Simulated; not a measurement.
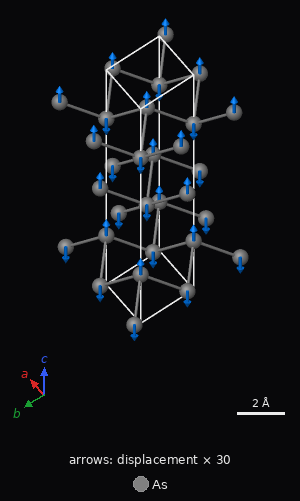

A relaxation of solid As (built on the A7 type). The starting structure is drawn; blue arrows show the displacements (the part carried along by the change of the cell is left out), 30 times their true length.

A ball-and-stick model of the conventional cell (3 times the calculation's cell), seen from a free direction. Lengths and directions refer to the drawn axes.

These are results of an electronic-structure code, DFT PBEsol, scalar-relativistic, plane waves, PAW, not measurements.

Input
```yaml
crystal:
  lattice:
    - [1.87975, 1.0852741685, 3.4857666667]
    - [-1.87975, 1.0852741685, 3.4857666667]
    - [0.0, -2.170548337, 3.4857666667]
  atoms:
    - { symbol: As, position: [0.22754, 0.22754, 0.22754] }
    - { symbol: As, position: [0.77246, 0.77246, 0.77246] }
basis:
  ecutwfc: 600
  ecutrho_ratio: 5
kpoints:
  mp_grid: { grid: [14, 14, 14] }
hamiltonian:
  xc: pbesol
scf:
  occupations: { method: gaussian, width: 0.05 }
output:
  forces: true
  stress: true
  eigenvalues: true
relax:
  f_tol: 0.01
  max_steps: 60
  cell: { stress_tol: 0.15 }
```

Q: What did the optimiser do to the structure, and how much energy did it gain?

A: The largest moves relative to the cell, 0.027 Å, are those of As1 and As2. As1 goes along +c. The volume changes by −2.3 %, with a 3.760 → 3.781 Å (+0.6 %), b 3.759 → 3.781 Å (+0.6 %), c 10.457 → 10.101 Å (−3.4 %). Near-neighbour distances that change, for instance: As1–As2 2.516 → 2.532 Å. The space group stays R-3m (No. 166). The energy falls by 9.0 meV per cell of the calculation in 3 accepted moves (4 points after the start). The largest force component goes from 0.17 to 0.00015 eV/Å. The pressure goes from 0.10 to 0.02 GPa. The SCF was repeated once at an unchanged geometry on a basis and grid sized afresh for the cell, which shifted the energy by less than 0.05 meV per cell of the calculation at most.

The PBEsol cell relaxation behind this (2 atoms in its input) took 27 s (wall time) on 4 threads (processor not recorded). The program was a development build.
